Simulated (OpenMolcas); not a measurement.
**A workflow on SiCNF2 (SMILES N#C[Si](F)F)**

We compute a single-point energy (ROHF/ANO-R0), then a single-point energy (CASSCF(3,3)/ANO-R1), then the energy along one coordinate (CASPT2(3,3)/ANO-R1), then an energy scan (SC-NEVPT2(3,3)/ANO-R1), then the energy along one coordinate (MC-PDFT[tPBE](3,3)/ANO-R1) of SiCNF2. 

Program for the calculation: OpenMolcas 26.06.

### Step 1. Starting point

SiCNF2: 5 atoms, total charge 0, spin state doublet. SMILES: `N#C[Si](F)F`. The shape is that of a PBE0-D4/def2-TZVP optimisation.

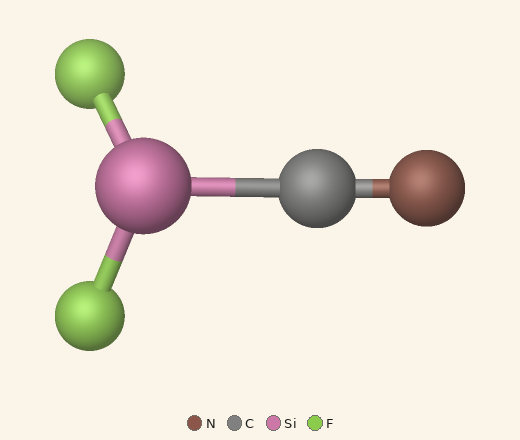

Viewed from a chosen angle; nitrogen brown, carbon grey, silicon pink, fluorine green.

### Step 2. A single-point energy at ROHF/ANO-R0 (sfX2C) (run 1)

coord.xyz reads:

```xyz
5

N      1.426100    -1.103800     1.364300
C      0.743000    -0.566400     0.607500
Si    -0.192800     0.214100    -0.773500
F     -1.655600    -0.382400    -0.757500
F     -0.270900     1.764900    -0.482300
```

step1.input reads:

```
&GATEWAY
  Coord
  coord.xyz
  Basis
  ANO-R0
  Group
  NoSym

&SEWARD

&SCF
  UHF
  Spin
  2
  PrOrbitals
  0

&RASSCF
  FileOrb
  $Project.UnaOrb
  Spin
  2
  Nactel
  1 0 0
  Inactive
  22
  Ras2
  1
  OutOrbitals
  Canonical
  OrbListing
  Nothing
```

Command:

```
$ export MOLCAS_MEM=1860
$ pymolcas step1.input > step1.log
```

The program printed, cut to the lines that bear on the results:

```text
--- Start Module: gateway ---
[...]
--- Stop Module: gateway /rc=_RC_ALL_IS_WELL_ ---
[...]
      Basis functions           29
[...]
--- Start Module: scf ---
[...]
       Convergence after  25 Iterations
[...]
::    Total SCF energy                               -580.5795385236
[...]
      Total spin, S                                     0.5211692265
[...]
--- Stop Module: scf /rc=_RC_ALL_IS_WELL_ ---
--- Start Module: rasscf ---
[...]
      Number of active orbitals                  1
[...]
      Spin quantum number                      0.5
[...]
      Active orbitals                            1
[...]
      Number of CSFs                             1
[...]
      Number of root(s) required                 1
[...]
      Convergence after  9 iterations
[...]
      printout of CI-coefficients larger than  0.05 for root  1
      energy=    -580.576992
      conf/sym  1     Coeff  Weight
             1  u   1.00000 1.00000
      Natural orbitals and occupation numbers for root  1
      sym 1:   1.000000
      ************************************************************************************************************************
      *                                                    Final results                                                     *
[...]
::    RASSCF root number  1 Total energy:   -580.57699248
[...]
      Total electronic charge=   45.000000
      Total            charge=   -0.000000
[...]
      Dipole Moment (debye):
      Origin of the operator (angstrom)=   -0.1425    0.1087   -0.2044
                   X= -4.8800E-01               Y=  6.0409E-01               Z= -2.2577E+00           Total=  2.3875E+00
      Quadrupole Moment (debye*angstrom):
[...]
--- Stop Module: rasscf /rc=_RC_ALL_IS_WELL_ ---
[...]
```

Wall time 2.5 s (1 thread of Intel Xeon 6975P-C (Granite Rapids), shared host); peak memory 0.41 GiB.

### Step 3. The energy at CASSCF(3,3)/ANO-R1 (sfX2C, RICD fitting) (run 2)

coord.xyz is that of step 2.

step2.inp reads:

```
* CF2NSi CASSCF
>>> EXPORT MOLCAS_PRINT=2

&gateway
  coord=coord.xyz
  basis=ANO-R0
  group=NoSym

&seward

&rasscf
  fileorb=$CurrDir/step1.RasOrb
  alter=2
  1 13 22
  1 24 26
  spin=2
  nactel=3 0 0
  inactive=21
  ras2=3
  orblisting=Nothing
>>> COPY $Project.RunFile RUNFIL1
>>> COPY $Project.RasOrb INPORB

&gateway
  coord=coord.xyz
  basis=ANO-R1
  group=NoSym
  ricd

&seward
>>> COPY $Project.RunFile RUNFIL2

&expbas

&rasscf
  fileorb=$Project.ExpOrb
  spin=2
  nactel=3 0 0
  inactive=21
  ras2=3
  orblisting=Nothing
```

Command:

```
$ export MOLCAS_MEM=1860
$ pymolcas step2.inp > step2.log
```

The program printed, cut to the lines that bear on the results:

```text
--- Start Module: gateway ---
[...]
      Basis functions           29
[...]
      Number of active orbitals                  3
[...]
      Spin quantum number                      0.5
[...]
      Active orbitals                            3
[...]
      Number of CSFs                             8
[...]
      Number of root(s) required                 1
[...]
      Convergence after 15 iterations
[...]
      printout of CI-coefficients larger than  0.05 for root  1
      energy=    -580.586029
      conf/sym  111     Coeff  Weight
             1  2u0   0.99663 0.99327
             8  0u2   0.07023 0.00493
      Natural orbitals and occupation numbers for root  1
      sym 1:   1.987236   1.000451   0.012313
      ************************************************************************************************************************
      *                                                    Final results                                                     *
[...]
::    RASSCF root number  1 Total energy:   -580.58602916
[...]
      Basis functions           74
[...]
      Convergence after 21 iterations
[...]
::    RASSCF root number  1 Total energy:   -581.14266738
[...]
      Total electronic charge=   45.000000
      Total            charge=   -0.000000
[...]
```

Wall time 6.3 s (1 thread of Intel Xeon 6975P-C (Granite Rapids), shared host); peak memory 0.41 GiB.

(Continued in part 2 of 4.)
